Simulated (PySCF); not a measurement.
## C$_{4}$H$_{9}$Ga: excited-state calculation

C$_{4}$H$_{9}$Ga, SMILES C=[C]([GaH2])CC, computed with TDA OPBE/STO-3G, vertical, gas phase, core orbitals frozen in the response (PySCF 2.14.0).

The run did not end well. The geometry comes from this level: GFN2-xTB. It belongs to a series of runs on one base structure; here: OPBE/STO-3G; 3 states, TDA; damp 0.1; guess huckel.

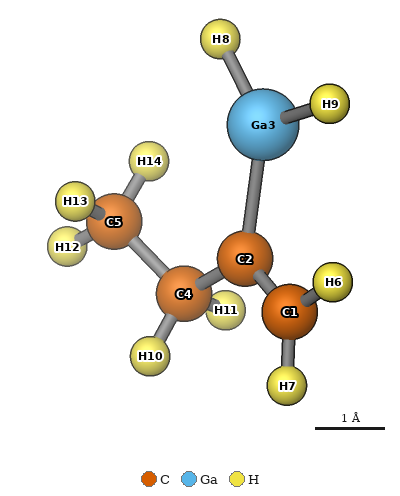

The structure (ball-and-stick view, seen at a tilt; atoms are numbered from 1 in the order of the input). Sticks mark near contacts. Bond lengths as drawn: C–C 1.33 to 1.53 Å, C–Ga 2.02 Å, C–H 1.08 to 1.09 Å and Ga–H 1.59 Å.

**Input file**
```
{"job": {"kind": "uv", "xc": "OPBE", "basis": "STO-3G", "nstates": 3, "ntriplets": 2, "tda": true, "scf": {"damp": 0.1, "guess": "huckel"}}, "charge": 0, "multiplicity": 1}
C      1.395274    -1.270634     0.747043
C      0.552204    -0.442227     0.138719
Ga     1.387271     1.340938    -0.318868
C     -0.891940    -0.770640    -0.128098
C     -1.703549     0.513747    -0.262512
H      2.428159    -0.970358     0.910027
H      1.125690    -2.258576     1.096812
H      0.730754     2.615067    -0.999409
H      2.919677     1.465166     0.066906
H     -1.295480    -1.397180     0.673391
H     -0.959487    -1.342444    -1.059384
H     -2.760512     0.301525    -0.409973
H     -1.590430     1.121582     0.639422
H     -1.338309     1.093561    -1.116240
```

The first line tells a small driver script what to run in PySCF; the rest is the geometry in Å.

Hardware: 1 CPU thread, shared host.

Launched with:
```bash
OMP_NUM_THREADS=1 python <driver script> task.json out
```

**Output**
```
damping 0.10 in the first 6 cycles
final grid: 106472 points
cycle   1  E = -2002.5876387239  dE =  4.951e+01  |g| = 6.223e+00  |ddm| = 1.538e+01
cycle   2  E = -2035.7693645635  dE = -3.318e+01  |g| = 3.468e+00  |ddm| = 1.800e+01
cycle   3  E = -1964.9559021390  dE =  7.081e+01  |g| = 5.990e+00  |ddm| = 2.227e+01
cycle   4  E = -2021.5540823999  dE = -5.660e+01  |g| = 2.704e+00  |ddm| = 2.384e+01
cycle   5  E = -1973.1385482427  dE =  4.842e+01  |g| = 4.575e+00  |ddm| = 2.365e+01
cycle   6  E = -2020.5311383584  dE = -4.739e+01  |g| = 2.419e+00  |ddm| = 2.405e+01
cycle   7  E = -1972.2055144052  dE =  4.833e+01  |g| = 4.695e+00  |ddm| = 2.406e+01
cycle   8  E = -2026.3856636874  dE = -5.418e+01  |g| = 3.079e+00  |ddm| = 1.118e+01
cycle   9  E = -2044.7451267586  dE = -1.836e+01  |g| = 5.858e+00  |ddm| = 1.606e+01
cycle  10  E = -2055.0303817273  dE = -1.029e+01  |g| = 2.870e+00  |ddm| = 6.925e+00
[... 60 cycles left out ...]
cycle  71  E = -2058.7319157052  dE = -1.177e+00  |g| = 2.721e-01  |ddm| = 3.012e+00
cycle  72  E = -2058.7321503482  dE = -2.346e-04  |g| = 2.669e-01  |ddm| = 1.895e-01
cycle  73  E = -2057.7001232116  dE =  1.032e+00  |g| = 1.108e+00  |ddm| = 3.056e+00
cycle  74  E = -2058.7359309383  dE = -1.036e+00  |g| = 2.535e-01  |ddm| = 3.044e+00
cycle  75  E = -2057.6937348338  dE =  1.042e+00  |g| = 1.118e+00  |ddm| = 3.050e+00
cycle  76  E = -2057.6882443778  dE =  5.490e-03  |g| = 1.129e+00  |ddm| = 4.357e-01
cycle  77  E = -2057.6935870000  dE = -5.343e-03  |g| = 1.126e+00  |ddm| = 2.246e-01
cycle  78  E = -2057.6971162409  dE = -3.529e-03  |g| = 1.115e+00  |ddm| = 6.437e-01
cycle  79  E = -2057.5849151887  dE =  1.122e-01  |g| = 1.228e+00  |ddm| = 2.889e+00
cycle  80  E = -2058.7266776619  dE = -1.142e+00  |g| = 2.746e-01  |ddm| = 2.999e+00
SCF not converged, last energy = -2058.7266776619
```

**Outcome**

| quantity | value |
| --- | --- |
| outcome | not converged |
| total energy | −2058.726678 hartree |
| HOMO | −1.29 eV |
| LUMO | −1.04 eV |
| dipole moment | 1.64 D |
| wall time | 41 s |
| peak memory | 0.31 GiB |

**What went wrong**

Settings chosen away from the usual ones: OPBE/STO-3G; 3 states, TDA; damp 0.1; guess huckel. The run did not converge. At least one of its steps failed, so the values that rest on that step are not results. Spin–orbit coupling is left out, which matters for the heavy atoms.

Hardware: one thread of Arm Neoverse N1. The machine was shared with other jobs.
